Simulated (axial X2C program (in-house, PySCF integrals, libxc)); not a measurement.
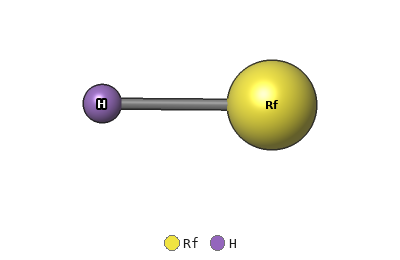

The molecule at the reference distance of 1.789 Å.

Relativistic diatomic calculation, with input and output: RfH⁺

- system: RfH⁺. The reference is closed-shell RfH⁺; the roots are vertical excitation energies. The distance is the PBE0 minimum at charge 1.
- method: EOM-EE-CCSD, two-component X2C with atomic mean-field Coulomb and Gaunt terms, Rf dyall-acv3z, H dyall-av3z (cores contracted) (axial X2C program (in-house, PySCF integrals, libxc))

## Output
```
two-component X2C + atomic mean field  HF
basis functions 257  fitting functions 1142  grid points 5072
iter        total energy     max residual
   1     -38628.151228384     2.68e+00
   2     -38628.198155667     1.67e-02
   3     -38628.198954026     7.44e-02
   4     -38628.199476529     1.53e-02
   5     -38628.199557978     3.32e-03
   6     -38628.199621336     8.85e-03
   7     -38628.199636342     3.81e-03
   8     -38628.199646220     1.53e-03
   9     -38628.199649277     1.75e-03
  10     -38628.199650261     4.96e-04
  11     -38628.199650466     1.11e-04
  12     -38628.199650494     9.26e-05
  13     -38628.199650498     1.99e-05
  14     -38628.199650499     8.53e-06
  15     -38628.199650499     4.86e-06
  16     -38628.199650499     7.59e-07
converged
one-electron -52172.93309133  Coulomb 14168.55286911  exact exchange -607.03318835  xc functional 0.00000000  nuclear repulsion 30.76267744  atomic mean-field constant -47.54891737
correlated 12  virtual 314  natural virtual 88  E(MP2) -0.254314361  MP2 remainder -0.056532049
iter   CCSD correlation   residual
   1     -0.206375839   1.13e-01
   2     -0.213744339   5.89e-02
   3     -0.214475661   2.59e-02
   4     -0.214575159   1.37e-02
   5     -0.214765204   5.58e-03
   6     -0.214771134   2.76e-03
   7     -0.214785813   1.49e-03
   8     -0.214792237   8.39e-04
   9     -0.214788693   5.13e-04
  10     -0.214793597   2.48e-04
  11     -0.214795795   1.18e-04
  12     -0.214796958   4.84e-05
  13     -0.214796713   2.07e-05
  14     -0.214796552   9.10e-06
  15     -0.214796533   4.61e-06
(T) -0.006145467365939578  T1 0.0243  D1 0.0538  max T2 0.115
EOM-EE-CCSD roots
2*Omega      energy/Eh   energy/eV  one-particle weight
    0       0.05843288      1.5900      0.971
    0       0.06172041      1.6795      0.969
    0       0.10042671      2.7327      0.970
    0       0.10577444      2.8783      0.941
    0       0.15571084      4.2371      0.967
    2       0.03790925      1.0316      0.978
    2       0.06366745      1.7325      0.960
    2       0.08432531      2.2946      0.928
    2       0.10788730      2.9358      0.957
    4       0.04539281      1.2352      0.975
    4       0.07653309      2.0826      0.967
    4       0.10403320      2.8309      0.924
    6       0.06161850      1.6767      0.978
```

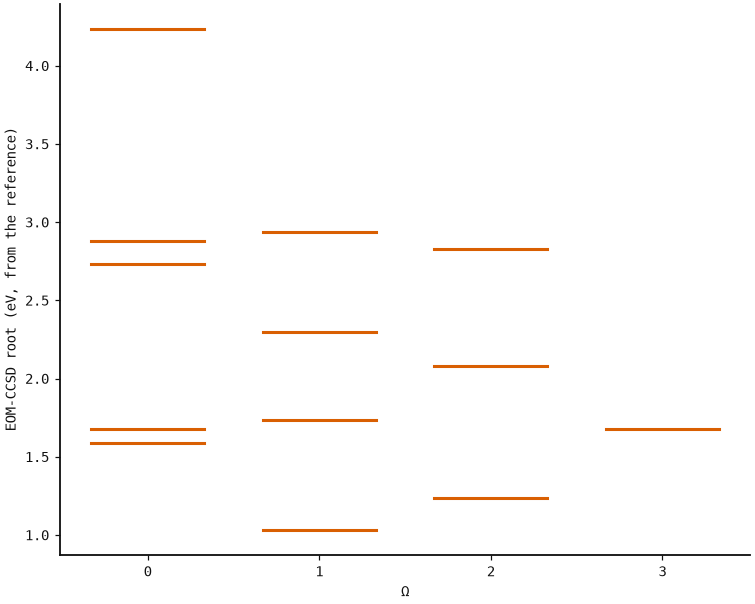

EOM-CCSD roots by Ω at 1.79 Å. The lowest has Ω = 1 and lies at 1.032 eV, with one-particle weight 0.98.

## Input
```
{"zs": [104, 1], "q": 1, "bas": ["dyall-acv3z", "dyall-av3z"], "r0": 1.89, "eom": "ee", "thr": -2.0, "nmax": 88}
```

The line is the task of a batch: nuclear charges, charge, bases, a first guess of the distance and further settings. This report covers the levels named above. The log is that of the reference distance 1.789 Å.

Launched within a batch (the task file carries these settings):
```bash
python <driver script> task.json out
```

## Results in brief

- outcome: converged
- HF energy of the reference RfH⁺: −38628.19965 hartree
- MP2 energy of the reference RfH⁺: −38628.45396 hartree
- CCSD energy of the reference RfH⁺ (with the MP2 share of the virtual spinors left out of the coupled-cluster step): −38628.47098 hartree
- CCSD(T) energy of the reference RfH⁺: −38628.47712 hartree
- T1 diagnostic (spinor form; for a closed shell √2 times the usual value): 0.024
- hardware: 1 thread of Intel Xeon @ 2.90GHz (Ice Lake), 64 GiB of memory available, shared host
- wall time: 44 s
- peak memory: 0.77 GiB
